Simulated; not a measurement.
## CHFO$_{3}$Si: single-point calculation

The run: single-point calculation of CHFO$_{3}$Si. Method and program: RKS B3LYP-D3-d3bjatm/x2c-TZVPPall.

The geometry comes from this level: PBE0-D4/def2-TZVP.

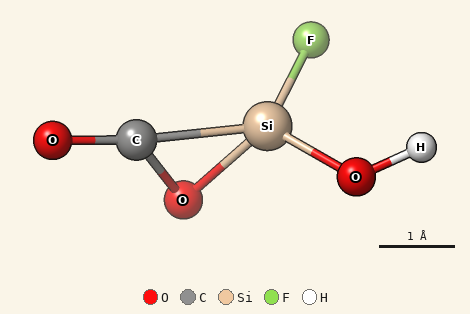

**Figure 1.** The input geometry (ball-and-stick view, seen at a tilt). Bond lengths as drawn: C–O 1.17 to 1.44 Å, C–Si 1.80 Å, F–Si 1.58 Å, H–O 0.96 Å and O–Si 1.61 to 1.65 Å.

**The input**
```yaml
crystal:
  periodic: [false, false, false]
  atoms:
    - {symbol: O, position_ang: [0.907501, -2.075856, 1.401737]}
    - {symbol: C, position_ang: [0.424286, -1.161912, 0.850054]}
    - {symbol: O, position_ang: [-0.957848, -0.966643, 0.497814]}
    - {symbol: Si, position_ang: [-0.080230, 0.334802, -0.010614]}
    - {symbol: O, position_ang: [0.028059, 0.598683, -1.590635]}
    - {symbol: F, position_ang: [-0.327313, 1.705224, 0.730284]}
    - {symbol: H, position_ang: [0.066744, 1.497602, -1.924342]}
basis:
  gaussian: {orbitals: x2c-TZVPPall, final_grid: {core_spheres: 20, valence_spheres: 16, degree: 47}}
hamiltonian: {xc: {name: B3LYP-D3}, dispersion: d3bjatm, pseudopotentials: {relativity: scalar}}
output: {forces: true}
```

Launched with:
```bash
dft run in.yaml --threads 4 --pin off --events-out ev --progress --plain --max-ram 10444MiB
```

**What the program printed**
```
Error: YAML parse error: error: line 13 column 19: hamiltonian.xc: no functional is named "B3LYP-D3"; the names, which are not case-sensitive, are SVWN5, SPW92, PBE, PBE0, PBEsol, revPBE, revPBE0, RPBE, rPW86-PBE, HSE06, wPBEh, LC-wPBE, HISS, HF, BLYP, B3LYP, B3LYP5, BHLYP, CAM-B3LYP, r2SCAN, r2SCANh, r2SCAN0, r2SCAN50, B97, wB97, wB97X, wB97X-V, B97M-V, wB97M-V, B2PLYP, B2GP-PLYP, PBE0-DH, PBE-QIDH
  --> <input>:13:19
   |
11 | basis:
12 |   gaussian: {orbitals: x2c-TZVPPall, final_grid: {core_spheres: 20, valence_spheres…
13 | hamiltonian: {xc: {name: B3LYP-D3}, dispersion: d3bjatm, pseudopotentials: {relativ…
   |                   ^ hamiltonian.xc: no functional is named "B3LYP-D3"; the names, which are not case-sensitive, are SVWN5, SPW92, PBE, PBE0, PBEsol, revPBE, revPBE0, RPBE, rPW86-PBE, HSE06, wPBEh, LC-wPBE, HISS, HF, BLYP, B3LYP, B3LYP5, BHLYP, CAM-B3LYP, r2SCAN, r2SCANh, r2SCAN0, r2SCAN50, B97, wB97, wB97X, wB97X-V, B97M-V, wB97M-V, B2PLYP, B2GP-PLYP, PBE0-DH, PBE-QIDH
14 | output: {forces: true}
   |
```

**What the run reported**

- outcome: refused by the program
- hardware: 4 threads of Intel Xeon, 15 GiB of memory available, shared host

A setting was made wrong on purpose: method. The program refused the input: “YAML parse error: error: line 13 column 19: hamiltonian.xc: no functional is named "B3LYP-D3" …”

Time and hardware: the run behind this (7 atoms in its input) lasted 0.05 s of wall time on 4 threads of Intel Xeon 6975P-C. The machine was shared with other jobs. The program was a development build.
